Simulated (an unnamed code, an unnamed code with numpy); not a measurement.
# Si: Seebeck coefficient, 300 K against p-type doping, fitted and tested on a withheld row

System: Si, 2 Si in the cell, space group Fd-3m. Cell as run: a = 3.850, b = 3.850, c = 3.850 Å, angles 60.0, 60.0, 60.0°, 2 atoms. From the study “Si: band edges, effective masses and transport”.

Method: DFT r2SCAN, scalar-relativistic, plane waves, PAW; PAW set soft_1 (unnamed code). Settings shared by all rows: cutoff 500 eV. At 300 K and 1e18 cm⁻³ the holes give a Lorenz number of 2.15e-8 V²/K², against 1.86e-8 for one parabolic band: non-parabolic or further bands raise it, and so does an edge that the interpolation resolves poorly, so the value is rough. Semilocal functionals usually give gaps that are too small, and light masses that are too light along with them. Without spin–orbit coupling the valence top is threefold; the coupling would split off one band and change the heavy-hole masses.

Boltzmann transport in rigid bands with a constant relaxation time, without phonon drag. Mean of the diagonal.

The table, with one value held back:

```csv
p-type doping (cm⁻³),"Seebeck coefficient, 300 K (μV/K)"
1.000e17,715.1
1.000e18,517.1
3.000e18,423.5
1.000e19,?
3.000e19,236.8
1.000e20,149.1
3.000e20,73.6
1.000e21,32.5
```

**Question.** Fit the rows given and predict the Seebeck coefficient, 300 K at p-type doping = 1.000e19 cm⁻³.

**Law.** For a non-degenerate semiconductor the Seebeck coefficient moves by (k/e) ln 10 = 198 μV/K for each decade of carriers, a straight line in log10 n. Only rows with |S| over 200 μV/K (a picked bound, near the onset of degeneracy) and past any maximum of |S| are used. In symbols, S = c0 + c1 log10 n, with Seebeck coefficient, 300 K in μV/K.

**Fit.** Least squares on 4 rows: the means are 18.2385 for log10 n and 473.125 for the value; the sums about the means are Sxx = 3.18153 and Sxy = -614.698. So c1 = Sxy/Sxx = -193.208 and c0 = 473.125 − c1 × 18.2385 = 3996.96.

```csv
p-type doping (cm⁻³),log10 n,computed,fit,computed − fit
1.000e17,17,715.1,712.42,2.68
1.000e18,18,517.1,519.22,-2.12
3.000e18,18.477,423.5,427.06,-3.56
3.000e19,19.477,236.8,233.85,2.95
```

The slope is -193 μV/K a decade, 97 % of the non-degenerate 198.

**Prediction.** At p-type doping = 1.000e19 cm⁻³, log10 n = 19, so the law predicts 326.01 μV/K. The computed value is 323.1 μV/K, 2.91 below the prediction (0.9 % of it). The row lies between fitted rows, so this is an interpolation. The miss is about equal to the rms residual of the fit, 2.87.

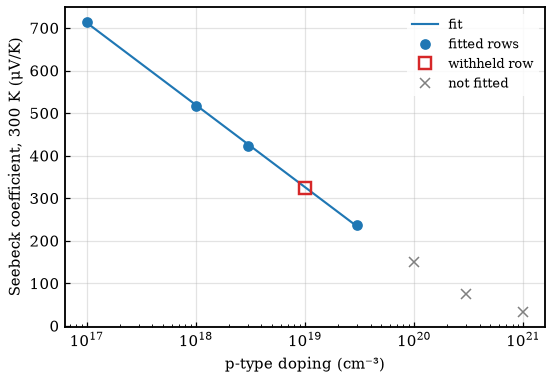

The rows, the fitted law and the withheld row.

Wall times in the study that this comes from, which may hold more runs than are used here (unnamed code, r2SCAN, Si, 2 atoms, cutoff 500 eV), all on 4 threads of AMD EPYC (Zen 3), shared host:

| run | k-mesh | dense mesh | runs | wall time |
| --- | --- | --- | --- | --- |
| SCF | 6×6×6 | – | 1 | 1.5 s |
| cell relaxation | 8×8×8 | – | 2 | 3.2 to 5.6 s each |
| SCF, dense-mesh levels and bands, from a saved state | 8×8×8 | 18×18×18 | 1 | 3.8 s |
| SCF and states at listed k-points, from a saved state | 8×8×8 | – | 3 | 1.6 to 2.5 s each |

Each time is that of one step. Some steps read the files of earlier runs, which need not all be listed here.

[Launcher and loader lines and one remark on files are left out of these logs.]

[Logs are printed without paths, hosts, clocks, repeated set-up lines and the standing remarks that a program may print on its own settings, such as how far it seeks lower states.]

[Hosts, paths, dates, database ids (printed as entryN), source tags and the programs' standing remarks are cut or masked in the printed files.]
